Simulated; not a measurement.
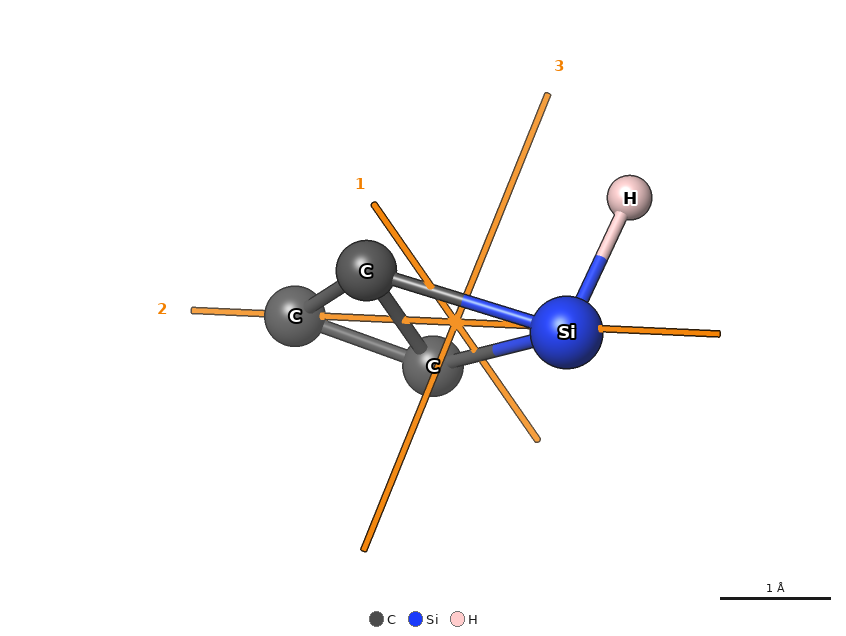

The three principal axes of inertia are drawn and numbered. Distant atoms are faded towards the background colour. State: neutral, doublet. The geometry was computed by an optimisation with PBE0-D4/def2-TZVP. No frequency run is at hand to confirm it as a minimum. Masses are those of the most abundant isotopes; constants are for the rigid equilibrium geometry.

### Which line is the a axis (least moment of inertia), which b and which c?

a is line 2, b is line 1, c is line 3; the moments are 15.8, 88.7, 100.0 u Å².

### What kind of rotor is it, and what are its rotational constants in MHz?

An asymmetric top (Cs): A = 32050, B = 5699, C = 5056 MHz. Ray's parameter κ is −0.95, close to the prolate limit.

The PBE0-D4/def2-TZVP run behind this (5 atoms in its input) took 20 s of wall time on 2 threads of AMD EPYC 7R43. The host was shared, and the program was a development build.
